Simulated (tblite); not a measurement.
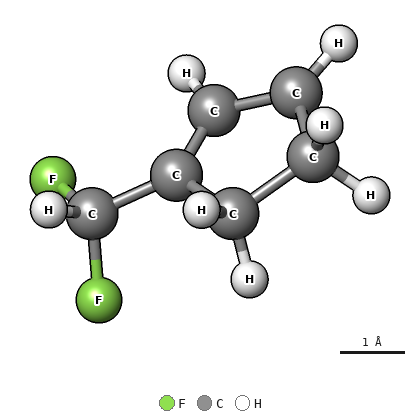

The structure as given in the input (ball-and-stick view, seen at a tilt). Bond lengths as drawn: C–C 1.32 to 1.54 Å, C–F 1.36 to 1.39 Å and C–H 1.07 to 1.12 Å.

**Run report: C$_{6}$H$_{7}$F$_{2}$ (charge +1), geometry relaxation (part 1 of 2)**

The run: geometry relaxation of C$_{6}$H$_{7}$F$_{2}$, charge +1, SMILES FC(F)C1=C[CH+]CC1. Method and program: GFN2-xTB geometry optimisation, gas phase (tblite 0.8.0).

**Input**
```
{"job": {"kind": "relax", "xc": "GFN2-xTB", "basis": "xTB"}, "charge": 1, "multiplicity": 1}
F      2.618200    -0.479400     0.899700
C      2.057400     0.093900    -0.236100
F      2.658200     1.304800    -0.333400
C      0.586700     0.189200    -0.124600
C     -0.179600     1.263500    -0.190500
C     -1.565400     0.924400    -0.038500
C     -1.668300    -0.537800     0.203800
C     -0.213300    -1.048200     0.164000
H      2.375800    -0.525000    -1.076100
H      0.169200     2.271000    -0.373100
H     -2.377800     1.626800    -0.049500
H     -2.296100    -1.026000    -0.552900
H     -2.131200    -0.738400     1.209300
H     -0.094400    -1.793300    -0.653400
H      0.051700    -1.509400     1.107600
```

The first line tells a small driver script what to run in tblite; the rest is the geometry in Å.

Run on 1 CPU thread, shared host.

Run as:
```bash
OMP_NUM_THREADS=1 python <driver script> task.json out
```

**Log**
```
step      E/eV     max force
  0    -690.34018    3.936
  1    -690.54855    1.646
  2    -690.59815    0.418
  3    -690.61293    0.377
  4    -690.62242    0.335
  5    -690.62906    0.166
  6    -690.63255    0.140
  7    -690.63542    0.128
  8    -690.63699    0.095
  9    -690.63808    0.083
 10    -690.63885    0.073
 11    -690.63955    0.088
 12    -690.64025    0.078
 13    -690.64102    0.077
 14    -690.64181    0.078
 15    -690.64262    0.065
 16    -690.64358    0.098
 17    -690.64484    0.114
 18    -690.64632    0.107
 19    -690.64760    0.094
 20    -690.64857    0.081
 21    -690.64927    0.071
 22    -690.64975    0.051
 23    -690.65016    0.050
 24    -690.65064    0.066
 25    -690.65133    0.093
 26    -690.65239    0.106
 27    -690.65375    0.083
 28    -690.65515    0.098
 29    -690.65674    0.114
 30    -690.65850    0.106
 31    -690.65996    0.111
 32    -690.66138    0.118
 33    -690.66307    0.140
 34    -690.66502    0.166
 35    -690.66560    0.286
 36    -690.66908    0.120
 37    -690.67100    0.079
 38    -690.67310    0.117
 39    -690.67392    0.082
 40    -690.67492    0.081
 41    -690.67602    0.073
 42    -690.67690    0.067
 43    -690.67751    0.055
 44    -690.67793    0.053
 45    -690.67825    0.047
 46    -690.67859    0.050
 47    -690.67888    0.041
 48    -690.67908    0.029
 49    -690.67919    0.021
 50    -690.67928    0.026
 51    -690.67939    0.020
 52    -690.67946    0.023
 53    -690.67952    0.023
 54    -690.67959    0.024
 55    -690.67967    0.025
 56    -690.67973    0.014
 57    -690.67975    0.008
```

**Trajectory as extended XYZ (Å, eV, eV/Å), 32 of the 58 frames kept, from step=0 to step=57**
```
15
Properties=species:S:1:pos:R:3:forces:R:3 step=0 energy=-690.34018
F     2.6182   -0.4794    0.8997   -0.7310   0.2050  -0.7880
C     2.0574    0.0939   -0.2361    1.4410   0.4920   1.1300
F     2.6582    1.3048   -0.3334   -0.4460  -0.3840  -0.1490
C     0.5867    0.1892   -0.1246    0.7830  -3.2450   0.7970
C    -0.1796    1.2635   -0.1905   -3.0980   2.4040  -0.3440
C    -1.5654    0.9244   -0.0385    1.8340  -1.0330   0.2370
C    -1.6683   -0.5378    0.2038    0.3600   0.8730   0.3600
C    -0.2133   -1.0482    0.1640   -0.5220   0.6740  -0.9770
H     2.3758   -0.5250   -1.0761    0.1250  -0.1800  -0.3910
H     0.1692    2.2710   -0.3731   -0.0440  -0.0410   0.0300
H    -2.3778    1.6268   -0.0495   -0.1050   0.0180  -0.0230
H    -2.2961   -1.0260   -0.5529   -0.1300   0.0700   0.2520
H    -2.1312   -0.7384    1.2093    0.0680   0.1620  -0.8220
H    -0.0944   -1.7933   -0.6534    0.1290   0.2150   0.5680
H     0.0517   -1.5094    1.1076    0.3350  -0.2300   0.1210
15
Properties=species:S:1:pos:R:3:forces:R:3 step=2 energy=-690.59815
F     2.6049   -0.4772    0.8867   -0.0760  -0.1320   0.0840
C     2.0859    0.0988   -0.2163   -0.0430  -0.1640  -0.0050
F     2.6489    1.3007   -0.3369   -0.1440   0.1750  -0.0710
C     0.5862    0.1511   -0.1098   -0.1010   0.2240   0.1690
C    -0.2208    1.2832   -0.1966    0.3680  -0.0760  -0.1820
C    -1.5422    0.9151   -0.0331   -0.1900   0.0230   0.1480
C    -1.6614   -0.5245    0.2089    0.0380   0.1060  -0.1030
C    -0.2239   -1.0394    0.1496   -0.1600  -0.0400   0.1300
H     2.3790   -0.5272   -1.0837    0.0780   0.0680  -0.0730
H     0.1687    2.2757   -0.3734   -0.1460  -0.0550   0.0200
H    -2.3736    1.6201   -0.0496    0.2110  -0.3100   0.0200
H    -2.2978   -1.0222   -0.5446   -0.0240   0.1970   0.2890
H    -2.1298   -0.7343    1.1901   -0.0310   0.1070  -0.3720
H    -0.0914   -1.7902   -0.6408    0.0860  -0.0660   0.2300
H     0.0585   -1.5136    1.1055    0.1340  -0.0580  -0.2840
15
Properties=species:S:1:pos:R:3:forces:R:3 step=4 energy=-690.62242
F     2.6000   -0.4832    0.8891   -0.0250  -0.0780   0.0370
C     2.0868    0.0935   -0.2145   -0.1320   0.0570  -0.0280
F     2.6401    1.3065   -0.3402   -0.1550  -0.0400   0.0050
C     0.5827    0.1556   -0.1011    0.2350  -0.2390   0.0100
C    -0.2147    1.2789   -0.2040   -0.0180   0.2630  -0.0380
C    -1.5401    0.9151   -0.0271    0.1810  -0.0520  -0.0200
C    -1.6584   -0.5181    0.2052    0.0620   0.0410  -0.0140
C    -0.2309   -1.0386    0.1530    0.0920   0.0830  -0.0160
H     2.3830   -0.5241   -1.0877    0.0440   0.0690  -0.0110
H     0.1628    2.2762   -0.3731   -0.0860  -0.0420  -0.0130
H    -2.3662    1.6070   -0.0486   -0.0680  -0.0230   0.0240
H    -2.3005   -1.0130   -0.5315   -0.1510   0.0800   0.0230
H    -2.1322   -0.7289    1.1721   -0.1350   0.0550  -0.0370
H    -0.0871   -1.7932   -0.6287    0.0520  -0.0670   0.1060
H     0.0659   -1.5176    1.0934    0.1050  -0.1060  -0.0280
15
Properties=species:S:1:pos:R:3:forces:R:3 step=6 energy=-690.63255
F     2.5958   -0.4902    0.8912   -0.0080  -0.0060  -0.0510
C     2.0831    0.0922   -0.2141    0.0250  -0.0070   0.0070
F     2.6268    1.3081   -0.3414   -0.0720  -0.0050   0.0540
C     0.5874    0.1521   -0.0971   -0.0140  -0.0010  -0.1090
C    -0.2102    1.2811   -0.2085    0.0830  -0.0030   0.0570
C    -1.5306    0.9152   -0.0256   -0.0250   0.0390  -0.0700
C    -1.6535   -0.5136    0.2028    0.0030  -0.0560   0.0320
C    -0.2293   -1.0357    0.1543    0.1010  -0.0540   0.0040
H     2.3876   -0.5184   -1.0903    0.0190   0.0460   0.0170
H     0.1564    2.2778   -0.3746    0.0170   0.0730  -0.0470
H    -2.3649    1.5979   -0.0466   -0.0300   0.0130   0.0180
H    -2.3102   -1.0033   -0.5234   -0.0970   0.0530  -0.0690
H    -2.1409   -0.7227    1.1607   -0.1000   0.0410   0.0890
H    -0.0818   -1.7987   -0.6166    0.0340  -0.0640   0.0000
H     0.0756   -1.5257    1.0855    0.0620  -0.0700   0.0670
15
Properties=species:S:1:pos:R:3:forces:R:3 step=7 energy=-690.63542
F     2.5943   -0.4929    0.8908    0.0020   0.0030  -0.0500
C     2.0819    0.0916   -0.2141    0.0630  -0.0240   0.0040
F     2.6202    1.3085   -0.3403   -0.0170   0.0470   0.0650
C     0.5893    0.1507   -0.0990   -0.0860   0.0430  -0.0840
C    -0.2067    1.2821   -0.2084    0.0440  -0.0490   0.0390
C    -1.5272    0.9160   -0.0272   -0.0730   0.0100  -0.0360
C    -1.6518   -0.5136    0.2028   -0.0300  -0.0490   0.0330
C    -0.2258   -1.0362    0.1550    0.0030  -0.0880   0.0230
H     2.3897   -0.5151   -1.0906    0.0250   0.0190  -0.0040
H     0.1546    2.2802   -0.3763    0.0460   0.0650  -0.0430
H    -2.3658    1.5955   -0.0454    0.0170   0.0040   0.0090
H    -2.3162   -0.9986   -0.5227   -0.0240   0.0590  -0.0460
H    -2.1468   -0.7195    1.1595   -0.0410   0.0440   0.0570
H    -0.0791   -1.8024   -0.6125    0.0290  -0.0570  -0.0250
H     0.0806   -1.5304    1.0847    0.0450  -0.0290   0.0590
15
Properties=species:S:1:pos:R:3:forces:R:3 step=9 energy=-690.63808
F     2.5934   -0.4952    0.8884    0.0120  -0.0050  -0.0160
C     2.0827    0.0908   -0.2145    0.0010   0.0170  -0.0210
F     2.6140    1.3113   -0.3357    0.0160   0.0500   0.0640
C     0.5885    0.1493   -0.1042   -0.0400  -0.0190   0.0070
C    -0.2038    1.2830   -0.2069   -0.0410  -0.0150  -0.0290
C    -1.5262    0.9157   -0.0299   -0.0220  -0.0290   0.0270
C    -1.6520   -0.5154    0.2043   -0.0290  -0.0020   0.0140
C    -0.2234   -1.0404    0.1566   -0.0700  -0.0380   0.0110
H     2.3930   -0.5114   -1.0915    0.0400   0.0050  -0.0350
H     0.1553    2.2841   -0.3799    0.0290  -0.0340  -0.0160
H    -2.3662    1.5943   -0.0441    0.0330  -0.0010  -0.0030
H    -2.3224   -0.9915   -0.5244    0.0340   0.0420  -0.0060
H    -2.1537   -0.7145    1.1614    0.0140   0.0340   0.0020
H    -0.0753   -1.8085   -0.6103    0.0070  -0.0280  -0.0080
H     0.0871   -1.5355    1.0869    0.0150   0.0240   0.0080
15
Properties=species:S:1:pos:R:3:forces:R:3 step=11 energy=-690.63955
F     2.5937   -0.4967    0.8855    0.0000  -0.0070  -0.0160
C     2.0831    0.0917   -0.2161   -0.0370   0.0240  -0.0170
F     2.6115    1.3157   -0.3285   -0.0100  -0.0030   0.0470
C     0.5858    0.1469   -0.1068    0.0330  -0.0450   0.0260
C    -0.2047    1.2822   -0.2080   -0.0230  -0.0190  -0.0450
C    -1.5269    0.9140   -0.0297    0.0310  -0.0040   0.0320
C    -1.6539   -0.5167    0.2063    0.0050   0.0180   0.0030
C    -0.2258   -1.0450    0.1578   -0.0040   0.0270  -0.0130
H     2.3975   -0.5086   -1.0942    0.0280   0.0420  -0.0180
H     0.1577    2.2837   -0.3829   -0.0010  -0.0880  -0.0030
H    -2.3645    1.5939   -0.0436   -0.0030   0.0120  -0.0020
H    -2.3238   -0.9851   -0.5263    0.0140   0.0010  -0.0050
H    -2.1568   -0.7096    1.1633    0.0090   0.0050   0.0050
H    -0.0731   -1.8137   -0.6096   -0.0250  -0.0010   0.0260
H     0.0915   -1.5367    1.0890   -0.0170   0.0370  -0.0200
15
Properties=species:S:1:pos:R:3:forces:R:3 step=13 energy=-690.64102
F     2.5937   -0.4989    0.8811   -0.0100  -0.0200  -0.0170
C     2.0818    0.0938   -0.2186    0.0050  -0.0090   0.0170
F     2.6077    1.3205   -0.3173   -0.0380  -0.0210   0.0190
C     0.5841    0.1424   -0.1080    0.0410  -0.0080  -0.0230
C    -0.2061    1.2782   -0.2124    0.0380  -0.0390  -0.0080
C    -1.5266    0.9127   -0.0272    0.0140   0.0300  -0.0080
C    -1.6555   -0.5169    0.2087    0.0200   0.0100  -0.0010
C    -0.2288   -1.0482    0.1583    0.0510   0.0380  -0.0120
H     2.4045   -0.5020   -1.0984    0.0000   0.0770   0.0000
H     0.1603    2.2770   -0.3867    0.0000  -0.0450  -0.0170
H    -2.3624    1.5940   -0.0431   -0.0200   0.0200   0.0080
H    -2.3241   -0.9781   -0.5284   -0.0100  -0.0320  -0.0010
H    -2.1594   -0.7041    1.1653   -0.0010  -0.0320   0.0130
H    -0.0728   -1.8193   -0.6066   -0.0480   0.0080   0.0320
H     0.0948   -1.5350    1.0896   -0.0390   0.0210  -0.0020
15
Properties=species:S:1:pos:R:3:forces:R:3 step=15 energy=-690.64262
F     2.5932   -0.5034    0.8752    0.0000  -0.0490   0.0090
C     2.0808    0.0955   -0.2203    0.0490  -0.0230   0.0330
F     2.6009    1.3251   -0.3033   -0.0270   0.0190   0.0010
C     0.5849    0.1367   -0.1111   -0.0050   0.0220  -0.0530
C    -0.2053    1.2713   -0.2180    0.0390  -0.0010   0.0210
C    -1.5254    0.9128   -0.0249   -0.0170   0.0180  -0.0420
C    -1.6561   -0.5163    0.2111    0.0040   0.0010  -0.0050
C    -0.2295   -1.0493    0.1584    0.0080  -0.0040   0.0120
H     2.4123   -0.4888   -1.1037   -0.0110   0.0620  -0.0180
H     0.1636    2.2664   -0.3925    0.0250   0.0460  -0.0390
H    -2.3611    1.5954   -0.0419    0.0060   0.0110   0.0160
H    -2.3247   -0.9725   -0.5303   -0.0020  -0.0380   0.0290
H    -2.1619   -0.7003    1.1680    0.0120  -0.0520  -0.0110
H    -0.0761   -1.8251   -0.6010   -0.0470  -0.0070   0.0090
H     0.0955   -1.5314    1.0903   -0.0350  -0.0040   0.0370
15
Properties=species:S:1:pos:R:3:forces:R:3 step=17 energy=-690.64484
F     2.5928   -0.5143    0.8681    0.0160  -0.0570   0.0150
C     2.0825    0.0965   -0.2201    0.0160   0.0080   0.0060
F     2.5894    1.3329   -0.2832    0.0140   0.0450   0.0200
C     0.5869    0.1294   -0.1193   -0.0430   0.0140   0.0050
C    -0.2021    1.2634   -0.2246   -0.0170   0.0770  -0.0030
C    -1.5240    0.9140   -0.0253   -0.0010  -0.0220  -0.0340
C    -1.6566   -0.5150    0.2140   -0.0130   0.0010  -0.0130
C    -0.2299   -1.0508    0.1595   -0.0630  -0.0440   0.0280
H     2.4225   -0.4649   -1.1129    0.0060   0.0070  -0.0400
H     0.1703    2.2550   -0.4039    0.0350   0.0990  -0.0450
H    -2.3590    1.5989   -0.0388    0.0450  -0.0050   0.0130
H    -2.3255   -0.9686   -0.5303    0.0130  -0.0330   0.0540
H    -2.1640   -0.7002    1.1709    0.0320  -0.0460  -0.0430
H    -0.0852   -1.8339   -0.5925   -0.0240  -0.0300  -0.0160
H     0.0931   -1.5265    1.0946   -0.0160  -0.0150   0.0520
15
Properties=species:S:1:pos:R:3:forces:R:3 step=18 energy=-690.64632
F     2.5929   -0.5238    0.8632    0.0170  -0.0380  -0.0130
C     2.0844    0.0975   -0.2197   -0.0260   0.0280  -0.0200
F     2.5811    1.3395   -0.2681    0.0330   0.0240   0.0430
C     0.5874    0.1245   -0.1254   -0.0420   0.0070   0.0550
C    -0.1998    1.2597   -0.2293   -0.0360   0.0960  -0.0300
C    -1.5228    0.9145   -0.0267    0.0210  -0.0320  -0.0150
C    -1.6571   -0.5140    0.2157   -0.0120   0.0010  -0.0160
C    -0.2314   -1.0528    0.1608   -0.0680  -0.0420   0.0240
H     2.4300   -0.4469   -1.1205    0.0120  -0.0160  -0.0280
H     0.1761    2.2493   -0.4135    0.0220   0.0930  -0.0370
H    -2.3565    1.6014   -0.0362    0.0540  -0.0090   0.0060
H    -2.3260   -0.9671   -0.5288    0.0070  -0.0330   0.0490
H    -2.1647   -0.7017    1.1720    0.0320  -0.0320  -0.0430
H    -0.0928   -1.8410   -0.5866   -0.0080  -0.0340  -0.0160
H     0.0905   -1.5232    1.0992   -0.0070  -0.0130   0.0400
15
Properties=species:S:1:pos:R:3:forces:R:3 step=20 energy=-690.64857
F     2.5935   -0.5391    0.8545    0.0020   0.0040  -0.0720
C     2.0858    0.0999   -0.2196   -0.0620   0.0240  -0.0280
F     2.5710    1.3489   -0.2441    0.0360  -0.0330   0.0650
C     0.5861    0.1187   -0.1312   -0.0050   0.0150   0.0710
C    -0.1974    1.2581   -0.2377   -0.0090   0.0310  -0.0420
C    -1.5202    0.9146   -0.0297    0.0310  -0.0070   0.0100
C    -1.6579   -0.5126    0.2172    0.0040  -0.0060  -0.0120
C    -0.2356   -1.0570    0.1638    0.0070   0.0060   0.0010
H     2.4406   -0.4213   -1.1322   -0.0060  -0.0170   0.0180
H     0.1851    2.2462   -0.4293   -0.0220   0.0270  -0.0140
H    -2.3503    1.6048   -0.0320    0.0270  -0.0010  -0.0080
H    -2.3267   -0.9677   -0.5244   -0.0220  -0.0310   0.0060
H    -2.1640   -0.7061    1.1717    0.0060   0.0020  -0.0030
H    -0.1047   -1.8523   -0.5787    0.0190  -0.0100   0.0090
H     0.0857   -1.5191    1.1079   -0.0050  -0.0040  -0.0020
15
Properties=species:S:1:pos:R:3:forces:R:3 step=22 energy=-690.64975
F     2.5940   -0.5446    0.8474    0.0010  -0.0170  -0.0450
C     2.0833    0.1019   -0.2209    0.0000  -0.0020   0.0050
F     2.5704    1.3504   -0.2325    0.0180  -0.0260   0.0400
C     0.5846    0.1188   -0.1289    0.0160   0.0200  -0.0050
C    -0.1969    1.2600   -0.2426    0.0110  -0.0300  -0.0020
C    -1.5181    0.9143   -0.0307   -0.0070   0.0100   0.0000
C    -1.6581   -0.5127    0.2167    0.0060  -0.0080  -0.0020
C    -0.2370   -1.0583    0.1651    0.0410   0.0290  -0.0050
H     2.4430   -0.4143   -1.1352   -0.0390   0.0060   0.0130
H     0.1869    2.2485   -0.4357   -0.0400  -0.0160  -0.0060
H    -2.3461    1.6058   -0.0311   -0.0080   0.0100  -0.0110
H    -2.3281   -0.9707   -0.5218   -0.0200  -0.0150  -0.0100
H    -2.1628   -0.7083    1.1707   -0.0070   0.0190   0.0180
H    -0.1075   -1.8565   -0.5757    0.0330   0.0190   0.0250
H     0.0833   -1.5182    1.1111   -0.0060   0.0000  -0.0150
15
Properties=species:S:1:pos:R:3:forces:R:3 step=24 energy=-690.65064
F     2.5947   -0.5531    0.8371    0.0130  -0.0620   0.0170
C     2.0815    0.1040   -0.2219    0.0530  -0.0120   0.0240
F     2.5690    1.3520   -0.2151    0.0150   0.0020   0.0090
C     0.5848    0.1181   -0.1291    0.0070   0.0060  -0.0440
C    -0.1959    1.2582   -0.2484   -0.0160  -0.0120   0.0230
C    -1.5165    0.9142   -0.0313   -0.0330  -0.0050  -0.0180
C    -1.6582   -0.5130    0.2169   -0.0040   0.0010   0.0030
C    -0.2363   -1.0582    0.1664   -0.0040   0.0100   0.0060
H     2.4448   -0.4033   -1.1391   -0.0480   0.0180  -0.0220
H     0.1867    2.2464   -0.4440   -0.0320  -0.0090  -0.0080
H    -2.3426    1.6079   -0.0306   -0.0160   0.0070  -0.0110
H    -2.3307   -0.9722   -0.5204    0.0120   0.0050   0.0100
H    -2.1631   -0.7074    1.1719    0.0050   0.0230   0.0020
H    -0.1083   -1.8608   -0.5697    0.0430   0.0260   0.0090
H     0.0814   -1.5167    1.1136    0.0050   0.0030  -0.0010
15
Properties=species:S:1:pos:R:3:forces:R:3 step=26 energy=-690.65239
F     2.5975   -0.5800    0.8148    0.0180  -0.0870   0.0580
C     2.0824    0.1078   -0.2217    0.0400  -0.0210   0.0350
F     2.5653    1.3566   -0.1726    0.0230   0.0000  -0.0200
C     0.5864    0.1154   -0.1346   -0.0170  -0.0170  -0.0050
C    -0.1953    1.2529   -0.2602   -0.0500   0.0370   0.0170
C    -1.5155    0.9136   -0.0348   -0.0330  -0.0230  -0.0310
C    -1.6589   -0.5131    0.2180   -0.0120   0.0150   0.0080
C    -0.2353   -1.0574    0.1698   -0.0600  -0.0260   0.0190
H     2.4456   -0.3730   -1.1519   -0.0230   0.0340  -0.0640
H     0.1843    2.2394   -0.4650   -0.0120   0.0180  -0.0050
H    -2.3362    1.6137   -0.0300   -0.0260  -0.0130  -0.0150
H    -2.3354   -0.9749   -0.5161    0.0520   0.0230   0.0300
H    -2.1633   -0.7038    1.1749    0.0220   0.0260  -0.0160
H    -0.1077   -1.8693   -0.5545    0.0490   0.0160  -0.0360
H     0.0771   -1.5119    1.1200    0.0290   0.0190   0.0250
15
Properties=species:S:1:pos:R:3:forces:R:3 step=28 energy=-690.65515
F     2.6034   -0.6261    0.7840   -0.0160  -0.0440   0.0200
C     2.0861    0.1109   -0.2174   -0.0530  -0.0520   0.0190
F     2.5690    1.3567   -0.1143    0.0250  -0.0470  -0.0310
C     0.5880    0.1156   -0.1392   -0.0320  -0.0150   0.0910
C    -0.1986    1.2493   -0.2746   -0.0170   0.0400  -0.0150
C    -1.5177    0.9118   -0.0434    0.0000  -0.0020  -0.0260
C    -1.6597   -0.5130    0.2186    0.0020   0.0160   0.0160
C    -0.2347   -1.0546    0.1757   -0.0370  -0.0360   0.0180
H     2.4366   -0.3322   -1.1716    0.0290   0.0640  -0.0540
H     0.1735    2.2351   -0.4938    0.0150   0.0300   0.0090
H    -2.3303    1.6211   -0.0329   -0.0560  -0.0470  -0.0280
H    -2.3391   -0.9825   -0.5071    0.0560   0.0210   0.0090
H    -2.1602   -0.6964    1.1783    0.0140   0.0240   0.0050
H    -0.0972   -1.8750   -0.5361    0.0220   0.0040  -0.0760
H     0.0721   -1.5045    1.1298    0.0480   0.0450   0.0440
15
Properties=species:S:1:pos:R:3:forces:R:3 step=29 energy=-690.65674
F     2.6059   -0.6449    0.7738   -0.0400  -0.0160  -0.0130
C     2.0872    0.1098   -0.2140   -0.0890  -0.0540  -0.0060
F     2.5757    1.3521   -0.0969    0.0180  -0.0560  -0.0230
C     0.5878    0.1181   -0.1370   -0.0270   0.0000   0.1110
C    -0.2016    1.2504   -0.2781    0.0200   0.0150  -0.0220
C    -1.5202    0.9108   -0.0482    0.0200   0.0170  -0.0130
C    -1.6597   -0.5130    0.2184    0.0150   0.0080   0.0180
C    -0.2346   -1.0530    0.1783    0.0090  -0.0230   0.0130
H     2.4281   -0.3204   -1.1787    0.0440   0.0650  -0.0290
H     0.1657    2.2371   -0.5019    0.0280   0.0220   0.0160
H    -2.3311    1.6221   -0.0364   -0.0680  -0.0610  -0.0350
H    -2.3386   -0.9869   -0.5031    0.0340   0.0060  -0.0160
H    -2.1577   -0.6920    1.1794   -0.0020   0.0180   0.0250
H    -0.0878   -1.8729   -0.5329   -0.0060   0.0100  -0.0660
H     0.0719   -1.5014    1.1335    0.0420   0.0480   0.0400
```

Timing: the GFN2-xTB geometry optimisation behind this (15 atoms in its input) took 0.34 s of wall time on one thread of Arm Neoverse V2. The machine was shared with other jobs, which can slow a run.
